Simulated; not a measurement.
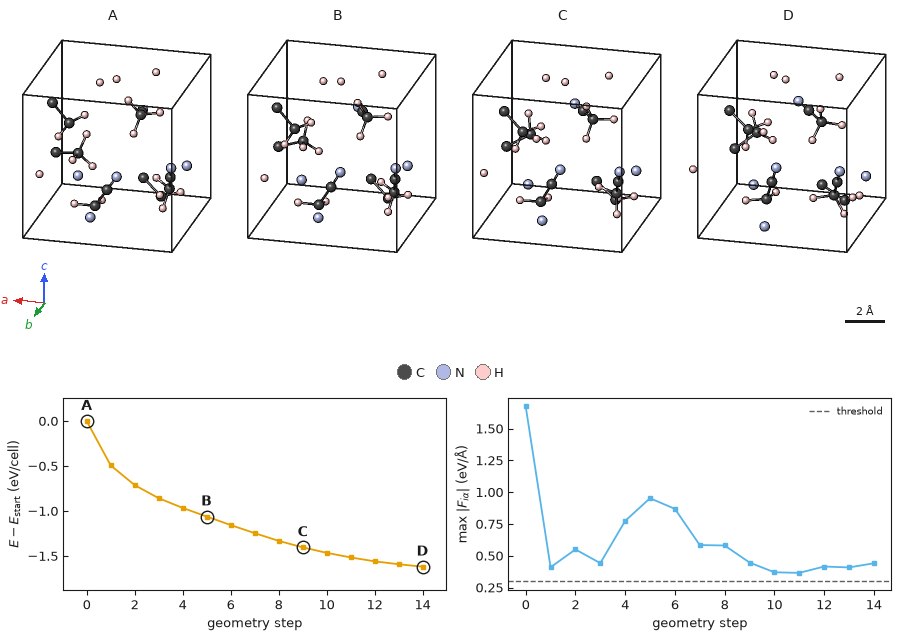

Frames of a relaxation of an amorphous cell of composition H$_{3}$C$_{2}$N, marked on the history of the run. The picture is a ball-and-stick view of the cell of the calculation, seen from a free direction.

The cell holds 6 CH3CN. The run prepares the start of a later molecular dynamics calculation, from a guessed geometry.

These are results of an electronic-structure code, DFT PBE, scalar-relativistic, plane waves, PAW, not measurements. Set-up: plane-wave cutoff 420 eV; k-point mesh 1 × 1 × 1; occupations fermi dirac; smearing width 0.02 eV; no spin polarisation; atoms relaxed in a fixed cell; force threshold 0.3 eV/Å; at most 15 steps.

Describe the path.

Answer. The relaxation stopped without meeting its thresholds, so the last structure isn't shown to be converged. It used up its limit of 15 steps. Over 14 geometry steps the energy falls by 1.618 eV per cell of the calculation. The largest force component goes from 1.7 to 0.44 eV/Å. The atom that moves furthest is an H atom (1.75 Å along [−1 −2 2]). Largest moves by element: H 1.75 Å, N 1.69 Å, C 1.23 Å. The cell stays as it was. Some distances before and after: C–H 1.092 → 1.112 Å, C–N 1.178 → 1.164 Å, C–C 1.461 → 1.451 Å. The run took 46 s on 1 thread of Arm Neoverse V2 (shared host), peak memory 0.45 GiB. From step 0 to 5: H atoms move most (0.92 Å), energy −1.061 eV per cell of the calculation. From step 5 to 9: H atoms move most (0.68 Å), energy −0.342 eV per cell of the calculation. From step 9 to 14: an H atom moves most (0.94 Å), energy −0.215 eV per cell of the calculation.

| step | E − E(0), meV/atom | largest force component, eV/Å |
| --- | --- | --- |
| 0 | 0.00 | 1.6743 |
| 1 | -13.68 | 0.4099 |
| 2 | -19.78 | 0.5502 |
| 3 | -23.81 | 0.4423 |
| 4 | -26.81 | 0.7747 |
| 5 | -29.47 | 0.9528 |
| 6 | -32.10 | 0.8691 |
| 7 | -34.59 | 0.5845 |
| 8 | -36.98 | 0.5811 |
| 9 | -38.97 | 0.4472 |
| 10 | -40.67 | 0.3704 |
| 11 | -42.09 | 0.3657 |
| 12 | -43.30 | 0.4157 |
| 13 | -44.19 | 0.4085 |
| 14 | -44.95 | 0.4412 |

Limits of the set-up: the program's low-accuracy preset was used; the periodic images lie only 8.1 Å apart, so the values are limited by the cell's size.
